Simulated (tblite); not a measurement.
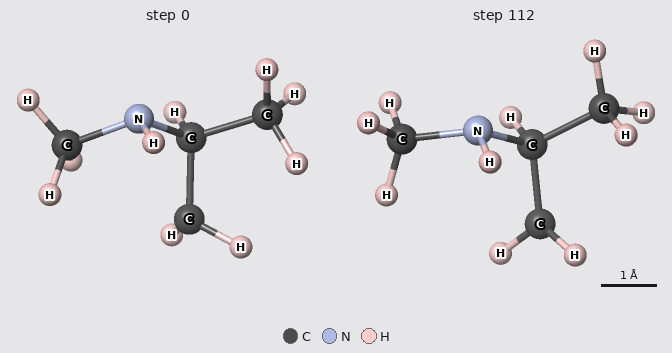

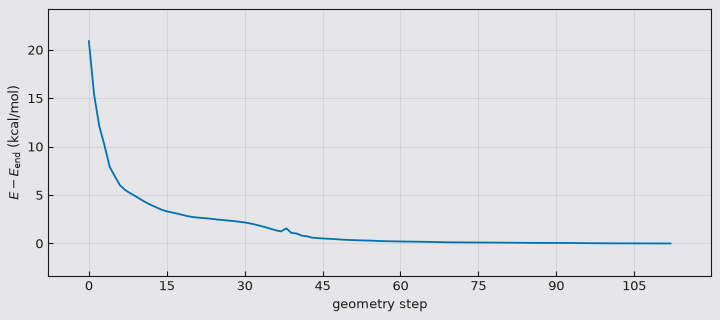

First and last geometry of a relaxation of C₄H₁₀N (multiplicity 2), with the history of the run. A ball-and-stick model, seen from a free direction.

Level of theory: GFN2-xTB geometry optimisation, gas phase in tblite 0.8.0. 

What do the curves and the structures tell?

It converged. An H atom moves most after the best rigid fit: 1.12 Å. Largest moves by element: H 1.12 Å, C 0.33 Å, N 0.23 Å. Some distances before and after: H–N 1.065 → 1.016 Å, C–H 1.130 → 1.087 Å, C–H 1.115 → 1.074 Å, C–N 1.452 → 1.480 Å. Bond angles that change, for instance: C–C–H 109.8° → 120.5°, C–N–C 108.2° → 116.1°, C–C–H 114.3° → 119.5°. Among other motions, groups turn about C–N by about 45°, C–C by about 35°. Over 112 geometry steps the energy falls by 20.9 kcal/mol. The run took 0.46 s on 1 thread of Arm Neoverse V1, on a shared host.

```tsv
step	E − E(0), kcal/mol
0	0.00
1	-5.50
2	-8.77
3	-10.76
4	-12.98
5	-13.97
6	-14.89
7	-15.39
8	-15.72
9	-16.03
10	-16.36
15	-17.58
21	-18.23
26	-18.49
31	-18.83
37	-19.66
42	-20.16
48	-20.48
53	-20.59
58	-20.68
64	-20.73
69	-20.78
74	-20.80
80	-20.82
85	-20.84
91	-20.85
96	-20.87
101	-20.89
107	-20.90
112	-20.90
```
